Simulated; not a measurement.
**ordered AlNi: electron–phonon coupling and resistivity**

The plan: relax ordered AlNi, check its phonons, and, if the lattice is stable, compute its Eliashberg function and ρ(T).

Method: DFT PBEsol, scalar-relativistic, plane waves, PAW.

The structure was built from a prototype and need not be the compound's stable phase.

### 1. Starting point

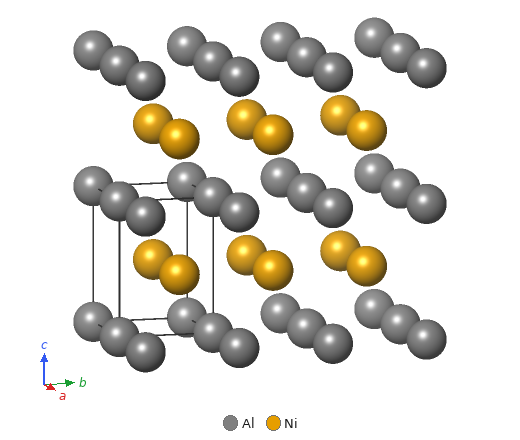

The starting structure, seen slightly off an axis (aluminium grey, nickel orange). 2×3×2 cells are drawn. Some periodic images of atoms are drawn too.

### 2. Rough relaxation

Large forces or a large pressure at the start call for a first relaxation with loose thresholds.

input.yaml reads:

```yaml
crystal:
  lattice:
    - [2.68945, 0.0, 0.0]
    - [0.0, 2.68945, 0.0]
    - [0.0, 0.0, 3.80349]
  atoms:
    - { symbol: Al, position: [0.0, 0.0, 0.0], spin: 0.01 }
    - { symbol: Ni, position: [0.5, 0.5, 0.5], spin: 0.17 }
kpoints:
  mp_grid: { grid: [8, 8, 6] }
hamiltonian:
  xc: pbesol
scf:
  occupations: { method: gaussian, width: 0.1 }
output:
  forces: true
  stress: true
  eigenvalues: true
  populations: true
magnetization:
  spin_polarized: true
relax:
  adjacent_minimum: "off"
  f_tol: 0.05
  max_steps: 80
  cell: { stress_tol: 0.5 }
```

Command:

```sh
$ dft run input.yaml --threads 4 --pin off --max-ram 8192MiB --backend cpu --events-out ev --progress --plain --runs-dir out
```

Numbers of over 12 decimals in the logs are rounded to 6 here.

The program printed:

```text
The last accepted step is kept in <dir> (removed where the run ends without a failure and the disk answers)
Engine: dft, aarch64-unknown-linux-gnu
Pseudopotentials: kind: paw
Pseudopotential: Al, paw, valence charge 3, recommended cutoff 420 eV (normal), Al.paw
Pseudopotential: Ni, paw, valence charge 18, recommended cutoff 420 eV (normal), Ni.paw
Functional definition: PBEsol
  exchange = pbesol_x
  correlation = pbesol_c
Crystal: 2 atoms, lattice volume = 27.511 Å³
Basis set: ecut = 420 eV, 537 PW (Γ), exchange–correlation on 36×36×54 points (8 copies of the dense FFT grid, shifted against one another)
Bands: 15, of which v1, the nominal top of the filled ones, is band 11 counted from 1 (10 counted from 0)
Symmetry: 16 space group operations
Space group: P4/mmm (ITA 123), of the structure as read, at distance tolerance 3.0e-5 Å
Magnetic group: BNS 123.339 (UNI 999), of the structure as read, at distance tolerance 3.0e-5 Å
k-points: 60 of 384
Non-local potential: Al, projectors of the file, l = 0: 2, l = 1: 2, l = 2: 1
Non-local potential: Ni, projectors of the file, l = 0: 3, l = 1: 2, l = 2: 3, l = 3: 1
PAW form: soft (Blöchl's): semilocal exchange-correlation on the pseudo side does not see the compensation charge
PAW frozen core: Al, regenerated for the run's functional, and the local potential with it (the file was generated under x = pbe(κ = 0.804, μ = 0.219515), c = pbe(β = 0.066725))
PAW frozen core: Ni, regenerated for the run's functional, and the local potential with it (the file was generated under x = pbe(κ = 0.804, μ = 0.219515), c = pbe(β = 0.066725))
PAW one-centre angular grid: Al, 110 points (default); XC on 64 Gauss nodes
PAW one-centre angular grid: Ni, 590 points (default); XC on 64 Gauss nodes
Initial density: superposition of atomic densities (chi_scale 0.1, normalization cell)
Starting moments: Σ|m| = 0.18 μB on 2 of 2 sites
Initial wavefunctions: pseudopotential atomic-orbital guess
Functional: x = pbesol(κ = 0.804, μ = 0.123457), c = pbesol(β = 0.046)
iter 1 solved again at ethr=1.59e-3 eV; its pass at ethr=3.10e-3 eV (dr2=3.35e-1 eV) is discarded
SCF iter   1: F=—  HF=-6328.256886 eV  |F-HF|=—  |Δ(HF+E_count)|=         —  Δρ=2.00e-2 (↑1.94e-2 ↓2.00e-2)  dr2=3.35e-1  dr2_m=1.91e-3  M=0.121 μB ∫|m|=0.140 μB  β_m=0.30  ethr=1.59e-3  ⟨swp⟩=1.0  Hψ=10871  notcnv=0
Mixer restart at iter 1: flushing history
preconditioner: auto → none  [metal: Δε(μ)=0.028 eV  Ē_g=8.328 eV  σ=0.100 eV  W_gap=0.15  n_scr=6 (ndim 8)  ℏωp=25.5 eV  f_vac=0.000  D(μ)=1.36/eV (n_scr^D=14)  sad-step TF]
SCF iter   2: F=—  HF=-6328.937787 eV  |F-HF|=—  |Δ(HF+E_count)|=   6.81e-1  Δρ=2.07e-2 (↑1.72e-2 ↓2.07e-2)  dr2=4.87e-1  dr2_m=1.62e-3  M=0.113 μB ∫|m|=0.136 μB  β_m=0.27  ethr=1.59e-3  ⟨swp⟩=2.0  Hψ=2270  notcnv=0
SCF iter   3: F=—  HF=-6329.556251 eV  |F-HF|=—  |Δ(HF+E_count)|=   6.18e-1  Δρ=9.07e-3 (↑9.07e-3 ↓8.92e-3)  dr2=7.33e-2  dr2_m=1.34e-3  M=0.106 μB ∫|m|=0.131 μB  β_m=0.33  ethr=1.59e-3  ⟨swp⟩=2.6  Hψ=3244  notcnv=0  defer=14
SCF iter   4: F=—  HF=-6330.227001 eV  |F-HF|=—  |Δ(HF+E_count)|=         —  Δρ=1.19e-2 (↑3.45e-3 ↓1.19e-2)  dr2=2.28e-2  dr2_m=1.28e-2  M=0.044 μB ∫|m|=0.063 μB  β_m=0.38  ethr=3.49e-4  ⟨swp⟩=2.0  Hψ=3250  notcnv=0  defer=25
Mixer restart at iter 4: flushing history
SCF iter   5: F=—  HF=-6330.290979 eV  |F-HF|=—  |Δ(HF+E_count)|=   6.40e-2  Δρ=6.22e-3 (↑6.22e-3 ↓5.12e-3)  dr2=1.84e-3  dr2_m=7.45e-3  M=0.037 μB ∫|m|=0.053 μB  β_m=0.51  ethr=1.08e-4  ⟨swp⟩=2.1  Hψ=3000  notcnv=0  defer=25
SCF iter   6: F=—  HF=-6330.320353 eV  |F-HF|=—  |Δ(HF+E_count)|=   2.94e-2  Δρ=1.19e-2 (↑4.31e-3 ↓1.19e-2)  dr2=5.02e-2  dr2_m=3.75e-3  M=0.025 μB ∫|m|=0.037 μB  β_m=0.47  ethr=8.77e-6  ⟨swp⟩=2.0  Hψ=3920  notcnv=0  defer=25
SCF iter   7: F=—  HF=-6330.336403 eV  |F-HF|=—  |Δ(HF+E_count)|=   1.60e-2  Δρ=1.72e-3 (↑1.72e-3 ↓7.02e-4)  dr2=5.59e-4  dr2_m=2.37e-4  M=0.011 μB ∫|m|=0.017 μB  β_m=0.68  ethr=8.77e-6  ⟨swp⟩=2.3  Hψ=3828  notcnv=0  defer=24
SCF iter   8: F=—  HF=-6330.336657 eV  |F-HF|=—  |Δ(HF+E_count)|=   2.54e-4  Δρ=1.10e-3 (↑1.10e-3 ↓2.31e-4)  dr2=3.52e-4  dr2_m=5.13e-5  M=0.005 μB ∫|m|=0.007 μB  β_m=0.84  ethr=2.66e-6  ⟨swp⟩=1.0  Hψ=2569  notcnv=0  defer=24
SCF iter   9: F=—  HF=-6330.336837 eV  |F-HF|=—  |Δ(HF+E_count)|=   1.81e-4  Δρ=8.70e-4 (↑8.70e-4 ↓6.23e-4)  dr2=3.96e-4  dr2_m=3.94e-6  M=0.001 μB ∫|m|=0.002 μB  β_m=0.92  ethr=1.68e-6  ⟨swp⟩=1.0  Hψ=1800  notcnv=0  defer=24
SCF iter  10: F=—  HF=-6330.336826 eV  |F-HF|=—  |Δ(HF+E_count)|=   1.11e-5  Δρ=1.12e-4 (↑1.05e-4 ↓1.12e-4)  dr2=1.74e-5  dr2_m=4.15e-9  M=-0.000 μB ∫|m|=0.000 μB  β_m=0.76  ethr=1.68e-6  ⟨swp⟩=2.1  Hψ=2325  notcnv=0  defer=24
SCF iter  11: F=—  HF=-6330.336824 eV  |F-HF|=—  |Δ(HF+E_count)|=   1.88e-6  Δρ=2.29e-5 (↑1.44e-5 ↓2.29e-5)  dr2=3.09e-7  dr2_m=4.89e-9  M=-0.000 μB ∫|m|=0.000 μB  β_m=0.85  ethr=8.26e-8  ⟨swp⟩=2.0  Hψ=2245  notcnv=0  defer=24
SCF iter  12: F=—  HF=-6330.336825 eV  |F-HF|=—  |Δ(HF+E_count)|=   2.04e-7  Δρ=7.65e-6 (↑6.84e-6 ↓7.65e-6)  dr2=4.51e-8  dr2_m=4.73e-11  M=-0.000 μB ∫|m|=0.000 μB  β_m=0.92  ethr=1.47e-9  ⟨swp⟩=2.2  Hψ=2532  notcnv=0  defer=24
SCF iter  13: F=—  HF=-6330.336825 eV  |F-HF|=—  |Δ(HF+E_count)|=   6.51e-9  Δρ=1.06e-6 (↑1.06e-6 ↓9.81e-7)  dr2=8.51e-10  dr2_m=5.14e-13  M=-0.000 μB ∫|m|=0.000 μB  β_m=0.80  ethr=2.15e-10  ⟨swp⟩=2.0  Hψ=2512  notcnv=0  defer=24
SCF iter  14: F=-6330.336825 eV  HF=-6330.336825 eV  |F-HF|=1.00e-10  |Δ(HF+E_count)|=  8.00e-11  Δρ=3.56e-7 (↑3.56e-7 ↓3.56e-7)  dr2=1.10e-10  dr2_m=9.09e-15  M=0.000 μB ∫|m|=0.000 μB  ethr=4.05e-12  ⟨swp⟩=2.4  Hψ=5507  notcnv=0
WARN: the starting moments were not kept: the SCF closed with an absolute magnetisation of 8.2e-8 μB, where they sum to 0.18 μB in size (2 sites). That is at most 0.1 of that sum. Measured as dr2_m measures the in/out step, that magnetisation stands 2.4e-15 eV from none, at or under the dr2_threshold of 1.0e-7 eV: it is no larger than a step whose dr2_m would equal this threshold. The system may hold no moment; this  [...]
SCF 1 converged in 14 iterations: F = -6330.336825 eV  dr2 = 1.10e-10
  greatest PAW one-centre occupation: 1.001 electrons in one spin orbital (limit 2), on the Ni atom at site 1 (counted from 0), in its partial waves of l = 1
relax step   1: F+E_penalty+E_count = -6330.33682467 eV  Δ(F+E_penalty+E_count) = +0.000e0 eV  max|allowed force component| = 2.561e-29 eV/Å  Δτ_max = 0.0000 Å  P = -17.412 GPa  Ω = 27.511 Å³  (14 SCF iters, dr2 threshold 1.00e-7 eV, accepted)
Crystal: 2 atoms, lattice volume = 25.493 Å³
[...]
relax step   6: F+E_penalty+E_count = -6330.82314981 eV  Δ(F+E_penalty+E_count) = -7.441e-3 eV  max|allowed force component| = 3.008e-30 eV/Å  Δτ_max = 0.0000 Å  P = +0.126 GPa  Ω = 23.503 Å³  energy of the carried Pulay correction = +1.448e-3 eV  (10 SCF iters, dr2 threshold 2.00e-7 eV, accepted)
relax step   7: F+E_penalty+E_count = -6330.84673996 eV  Δ(F+E_penalty+E_count) = -2.359e-2 eV  max|allowed force component| = 6.853e-30 eV/Å  Δτ_max = 0.0000 Å  P = -3.021 GPa  Ω = 23.840 Å³  energy of the carried Pulay correction = +1.334e-3 eV  (8 SCF iters, dr2 threshold 2.00e-7 eV, accepted)
relax step   8: F+E_penalty+E_count = -6330.79954462 eV  Δ(F+E_penalty+E_count) = +4.720e-2 eV  max|allowed force component| = 1.479e-31 eV/Å  Δτ_max = 0.0000 Å  P = -0.537 GPa  Ω = 23.543 Å³  energy of the carried Pulay correction = +1.457e-3 eV  (9 SCF iters, dr2 threshold 2.00e-7 eV, rejected (line search))
relax step   9: F+E_penalty+E_count = -6330.85265322 eV  Δ(F+E_penalty+E_count) = -5.913e-3 eV  max|allowed force component| = 1.420e-29 eV/Å  Δτ_max = 0.0000 Å  P = +0.040 GPa  Ω = 23.408 Å³  energy of the carried Pulay correction = +1.498e-3 eV  (9 SCF iters, accepted)
relax step  10: F+E_penalty+E_count = -6330.85318416 eV  Δ(F+E_penalty+E_count) = -5.309e-4 eV  max|allowed force component| = 2.431e-29 eV/Å  Δτ_max = 0.0000 Å  P = -0.157 GPa  Ω = 23.431 Å³  energy of the carried Pulay correction = +1.491e-3 eV  (7 SCF iters, dr2 threshold 2.00e-7 eV, accepted)
relax step  11: F+E_penalty+E_count = -6330.85352293 eV  Δ(F+E_penalty+E_count) = -3.388e-4 eV  max|allowed force component| = 2.958e-31 eV/Å  Δτ_max = 0.0000 Å  P = +0.100 GPa  Ω = 23.397 Å³  energy of the carried Pulay correction = +1.503e-3 eV  (7 SCF iters, dr2 threshold 2.00e-7 eV, accepted)
relax step  12: F+E_penalty+E_count = -6330.85623685 eV  Δ(F+E_penalty+E_count) = -2.714e-3 eV  max|allowed force component| = 0.000e0 eV/Å  Δτ_max = 0.0000 Å  P = +0.376 GPa  Ω = 23.397 Å³  stress off target by 6.33e-1 GPa  SCF on the basis re-selected at this cell (its energy is not comparable with the rows above)  (9 SCF iters)
relax step  13: F+E_penalty+E_count = -6330.85645710 eV  Δ(F+E_penalty+E_count) = -2.203e-4 eV  max|allowed force component| = 1.252e-29 eV/Å  Δτ_max = 0.0000 Å  P = +0.012 GPa  Ω = 23.448 Å³  energy of the carried Pulay correction = -1.840e-5 eV  (7 SCF iters, dr2 threshold 2.00e-7 eV, accepted)
iter 1 solved again at ethr=1.28e-9 eV; its pass at ethr=3.10e-3 eV (dr2=2.69e-7 eV) is discarded
SCF iter   1: F=—  HF=-6330.856477 eV  |F-HF|=—  |Δ(HF+E_count)|=         —  Δρ=3.63e-6 (↑3.63e-6 ↓3.54e-6)  dr2=4.19e-9  dr2_m=1.49e-12  M=0.000 μB ∫|m|=0.000 μB  β_m=0.65  ethr=1.28e-9  ⟨swp⟩=3.7  Hψ=14241  notcnv=0
preconditioner: auto → none  [metal: Δε(μ)=0.054 eV  Ē_g=9.819 eV  σ=0.100 eV  W_gap=0.30  n_scr=0 (ndim 8)  ℏωp=27.6 eV  f_vac=0.000  D(μ)=1.27/eV (n_scr^D=18)]
SCF iter   2: F=—  HF=-6330.856477 eV  |F-HF|=—  |Δ(HF+E_count)|=   1.35e-8  Δρ=3.93e-6 (↑3.87e-6 ↓3.93e-6)  dr2=7.95e-9  dr2_m=4.20e-13  M=0.000 μB ∫|m|=0.000 μB  β_m=0.30  ethr=2.00e-11  ⟨swp⟩=2.0  Hψ=3072  notcnv=0
SCF iter   3: F=—  HF=-6330.856477 eV  |F-HF|=—  |Δ(HF+E_count)|=   5.86e-9  Δρ=1.39e-6 (↑1.39e-6 ↓1.34e-6)  dr2=4.28e-10  dr2_m=5.78e-13  M=0.000 μB ∫|m|=0.000 μB  β_m=0.44  ethr=2.00e-11  ⟨swp⟩=2.0  Hψ=2932  notcnv=0
SCF iter   4: F=—  HF=-6330.856477 eV  |F-HF|=—  |Δ(HF+E_count)|=   4.95e-9  Δρ=7.45e-7 (↑7.45e-7 ↓7.12e-7)  dr2=3.80e-10  dr2_m=7.37e-14  M=0.000 μB ∫|m|=0.000 μB  β_m=0.72  ethr=2.04e-12  ⟨swp⟩=2.2  Hψ=2704  notcnv=0
SCF iter   5: F=-6330.856477 eV  HF=-6330.856477 eV  |F-HF|=1.61e-9  |Δ(HF+E_count)|=   2.06e-9  Δρ=1.62e-6 (↑1.62e-6 ↓1.61e-6)  dr2=1.77e-9  dr2_m=3.38e-16  M=0.000 μB ∫|m|=0.000 μB  ethr=1.81e-12  ⟨swp⟩=2.0  Hψ=5538  notcnv=0
the starting moments were not kept: the SCF closed with an absolute magnetisation of 9.3e-9 μB, where they sum to 0.18 μB in size (2 sites). That is at most 0.1 of that sum. Measured as dr2_m measures the in/out step, that magnetisation stands 2.2e-16 eV from none, at or under the dr2_threshold of 2.0e-9 eV: it is no larger than a step whose dr2_m would equal this threshold.
SCF 14 converged in 5 iterations: F = -6330.856477 eV  dr2 = 1.77e-9
relax step  14: F+E_penalty+E_count = -6330.85647653 eV  Δ(F+E_penalty+E_count) = -1.943e-5 eV  max|allowed force component| = 1.745e-29 eV/Å  Δτ_max = 0.0000 Å  P = +0.014 GPa  Ω = 23.448 Å³  stress off target by 2.73e-2 GPa  SCF on the basis re-selected at this cell (its energy is not comparable with the rows above)  (5 SCF iters)
basis re-selected at this cell: Δ(F+E_penalty+E_count) = -1.943e-5 eV, ΔP = +0.002 GPa vs the last step (what re-selecting the basis moved, of the pressure what is left beyond the Pulay correction that the steps carried, after the strain that the cell walked since its last selection, with what the two solves' SCF thresholds leave and, on support functions, any second-order correction that the steps lacked; it is no m [...]
SCF converged after 5 iterations
Magnetization: 0.0000 μB (10.5000 up, 10.5000 down)
Absolute magnetization: 0.0000 μB (∫|ρ↑−ρ↓|, with the PAW one-centre terms)
Spin contamination: 0.0000 ħ² per cell (⟨S²⟩ above its minimum at these occupations)
Per-site moments (μB) at R_I (Å): [(3.5362627888252125e-10, 1.022852), (7.741401268915954e-9, 1.022852)]
Free energy (F): -6330.856477 eV
Harris-Foulkes:  -6330.856477 eV  (|F-HF|=1.61e-9)
Internal energy: -6330.850130 eV  (E = F + TS)
E sigma→0 (E₀):  -6330.853303 eV
Entropy (-TS):   -0.006346 eV (-3.173 meV/atom)
Fermi energy:    14.172050 eV
--- Per-component energies (eV) ---
  E_band       = -331.734086
  E_kinetic    = 312.106103
  E_local      = -4420.449238  (includes V_loc(G=0)·N_el)
  E_nonlocal   = 648.579464
  E_hartree    = 1900.915735
  E_xc         = -125.921661
  E_vxc        = -141.160231  (∫ρ·V_xc dr)
  E_paw        = -2052.686684  (= ΣΔE_a)
  E_vpaw       = -532.645825  (= ΣTr[D̂ρ^β])
  E_aug_tail   = 0.000472  (compensation charges beyond the density's cutoff)
  E_ewald      = -2593.610750
  E_core_change = 0.216428  (= ΣΔE_core)
  E_smearing   = -0.006346  (= −TS)
  E_closure    = 0.000000  (closes the sum)
  Σ components = -6330.856477   (vs F -6330.856477, Δ=0.00e0)
--- Forces (eV/Å), atoms counted from 1 ---
  atom   1  Al    -0.00000000     0.00000000     0.00000000
  atom   2  Ni     0.00000000     0.00000000     0.00000000
  max |Σ_I F_I| component: 3.45e-29 eV/Å
--- Stress (GPa, compression-positive) ---
        0.027284      -0.000000      -0.000000
       -0.000000       0.027284      -0.000000
       -0.000000      -0.000000      -0.012136
  P = ⅓ Tr σ = 0.0141 GPa (0.141 kbar)
--- Band table (eV; the first three rows and the last of 120) ---
  k-point 0 ↑: bands = [... 7 lower, 12.5481, 12.6454, 12.6454, 19.2582, 19.2582, 20.7561, 22.2062, 22.4451]
  k-point 1 ↑: bands = [... 7 lower, 12.4000, 12.4000, 12.5773, 17.2184, 19.9660, 19.9660, 22.2559, 24.8108]
  k-point 2 ↑: bands = [... 7 lower, 11.9793, 11.9793, 12.6364, 14.3208, 21.7932, 21.7932, 22.3842, 26.6026]
  k-point 59 ↓: bands = [... 7 lower, 13.1566, 13.2112, 16.1087, 16.1087, 16.1662, 18.0804, 18.4738, 18.8949]
--- Relaxed structure (12 steps of the walk, 11 accepted, 2 SCFs on fresh bases) ---
  F+E_penalty+E_count = -6330.85647653 eV   max|allowed force component| = 1.745e-29 eV/Å   (the final SCF, on the basis selected at the relaxed cell)
  cell:  # Å, volume = 23.4477 Å³
    - [2.901246, 0, 0.0]
    - [0, 2.901246, 0.0]
    - [0.0, 0.0, 2.785684]
  atoms:
    - { symbol: Al, position: [0, 0, 0.0] }
    - { symbol: Ni, position: [0.5, 0.500000, 0.5] }
--- Löwdin populations: 2 sites ---
  site symbol       q [e]    m [muB]
     0     Al      3.2903     0.0000
     1     Ni     17.5242     0.0000
  spilling = 0.008830 (of n_electrons = 21.000000)
```

The job ended after 28 s (4 threads of Arm Neoverse N1, shared host; peak memory 0.33 GiB; 99 s of CPU time).

Relaxation path:

```csv
step,energy less that of the first step (eV),largest force component (eV/Å),pressure (GPa),volume (Å³)
1,0.0000,0.0000,-17.41,27.51
2,-0.2412,0.0000,-10.08,25.49
3,-0.3666,0.0000,-2.24,24.02
4,-0.4282,0.0000,2.67,23.23
5,-0.4789,0.0000,2.67,23.18
6,-0.4863,0.0000,0.13,23.50
7,-0.5099,0.0000,-3.02,23.84
8,-0.4627,0.0000,-0.54,23.54
9,-0.5158,0.0000,0.04,23.41
10,-0.5164,0.0000,-0.16,23.43
11,-0.5167,0.0000,0.10,23.40
12*,-0.5194,0.0000,0.38,23.40
13,-0.5196,0.0000,0.01,23.45
14*,-0.5197,0.0000,0.01,23.45
```

Relaxation steps marked * repeat the geometry before them on a plane-wave basis chosen anew for their cell, so energy and pressure can jump there. Relaxation step 8 was tried and not accepted.

The run keeps the 16 symmetry operations that it works with, so distortions that break them were not tested.

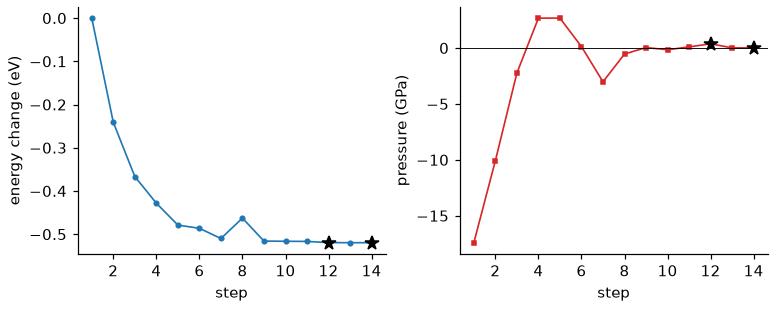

Energy and pressure along the relaxation. Stars mark steps on a basis chosen anew.

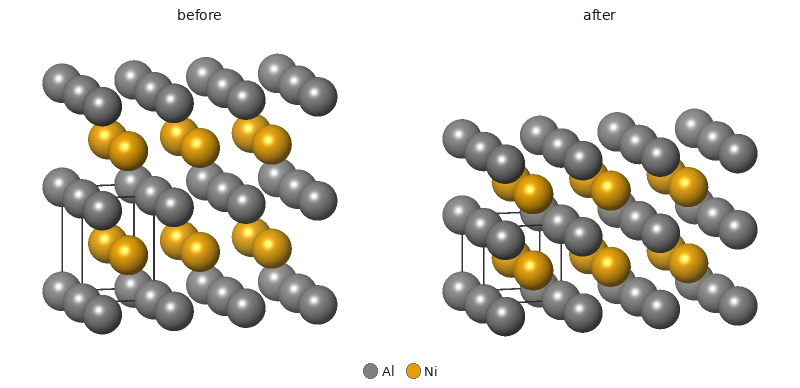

The structure before and after the relaxation, drawn at the same scale.

```csv
cell as run,before,after,change
a (Å),2.689,2.901,+7.9 %
b (Å),2.689,2.901,+7.9 %
c (Å),3.803,2.786,-26.8 %
volume (Å³/atom),13.76,11.72,-14.8 %
```

The relaxed structure:

```xyz
2
Lattice="2.9012 0.0000 0.0000 0.0000 2.9012 0.0000 0.0000 0.0000 2.7857" Properties=species:S:1:pos:R:3 pbc="T T T"
Al    0.0000    0.0000    0.0000
Ni    1.4506    1.4506    1.3928
```

Numbers from this step:

| Quantity | Value |
| --- | --- |
| pressure | 0.01414 GPa |
| volume per atom | 11.72 Å³ |
| metallic on mesh | yes |
| gap on the k-mesh | 0 eV |

The largest force is now zero by symmetry and the largest stress component 0.027 GPa.

### 3. Relaxing cell and atoms

The structure is brought to rest under this functional.

input.yaml reads:

```yaml
crystal:
  lattice:
    - [2.9012458438, 0.0, 0.0]
    - [0.0, 2.9012458438, 0.0]
    - [0.0, 0.0, 2.7856839034]
  atoms:
    - { symbol: Al, position: [0.0, 0.0, 0.0] }
    - { symbol: Ni, position: [0.5, 0.5, 0.5] }
kpoints:
  mp_grid: { grid: [10, 10, 10] }
hamiltonian:
  xc: pbesol
scf:
  occupations: { method: gaussian, width: 0.1 }
output:
  forces: true
  stress: true
  eigenvalues: true
relax:
  adjacent_minimum: "off"
  f_tol: 0.005
  max_steps: 80
  cell: { stress_tol: 0.05 }
```

The program printed:

```text
[the first part of the log is left out]
  E_xc         = -125.926614
  E_vxc        = -141.166947  (∫ρ·V_xc dr)
  E_paw        = -2052.788368  (= ΣΔE_a)
  E_vpaw       = -532.835665  (= ΣTr[D̂ρ^β])
  E_aug_tail   = 0.000388  (compensation charges beyond the density's cutoff)
  E_ewald      = -2595.089274
  E_core_change = 0.216428  (= ΣΔE_core)
  E_smearing   = -0.002960  (= −TS)
  E_closure    = -0.000000  (closes the sum)
  Σ components = -6330.870180   (vs F -6330.870180, Δ=0.00e0)
[...]
--- Stress (GPa, compression-positive) ---
       -0.001673       0.000000      -0.000000
        0.000000      -0.001673       0.000000
       -0.000000       0.000000       0.002095
  P = ⅓ Tr σ = -0.0004 GPa (-0.004 kbar)
--- Band table (eV; the first three rows and the last of 126) ---
[...]
--- Relaxed structure (5 steps of the walk, 5 accepted, 2 SCFs on fresh bases) ---
[...]
cell:  # Å, volume = 23.4329 Å³
    - [2.861627, 0, 0]
    - [0, 2.861627, 0]
    - [0, 0, 2.861546]
  atoms:
    - { symbol: Al, position: [0, 0, 0] }
    - { symbol: Ni, position: [0.5, 0.5, 0.500000] }
```

The job ended after 8.6 s (4 threads; peak memory 0.35 GiB; 30 s of CPU time).

The steps of the relaxation:

```csv
step,energy less that of the first step (eV),largest force component (eV/Å),pressure (GPa),volume (Å³)
1,0.0000,0.0000,0.05,23.45
2,-0.0089,0.0000,-0.06,23.45
3,-0.0112,0.0000,0.09,23.42
4,-0.0112,0.0000,0.02,23.43
5,-0.0113,0.0000,0.03,23.43
6,-0.0113,0.0000,0.00,23.43
7,-0.0113,0.0000,0.00,23.43
```

The log counts 2 steps on a newly chosen plane-wave basis, not all of them marked here; energy and pressure can jump at such steps.

```csv
cell as run,before,after,change
a (Å),2.901,2.862,-1.4 %
b (Å),2.901,2.862,-1.4 %
c (Å),2.786,2.862,+2.7 %
volume (Å³/atom),11.72,11.72,-0.1 %
```

The relaxed structure:

```
Al Ni
1.0
     2.86163    0.00000    0.00000
     0.00000    2.86163    0.00000
     0.00000    0.00000    2.86155
Al Ni
1 1
Direct
  0.00000 0.00000 0.00000
  0.50000 0.50000 0.50000
```

This step gave:

| Item | Value |
| --- | --- |
| pressure | -4.17e-4 GPa |

The largest force is now zero by symmetry and the largest stress component 0.0021 GPa.

(Part 1 of 3 ends here.)

[Logs are printed without paths, hosts, clocks, repeated set-up lines and the standing remarks that a program may print on its own settings, such as how far it seeks lower states.]

[Hosts, paths, dates, database ids (printed as entryN), source tags and the programs' standing remarks are cut or masked in the printed files.]
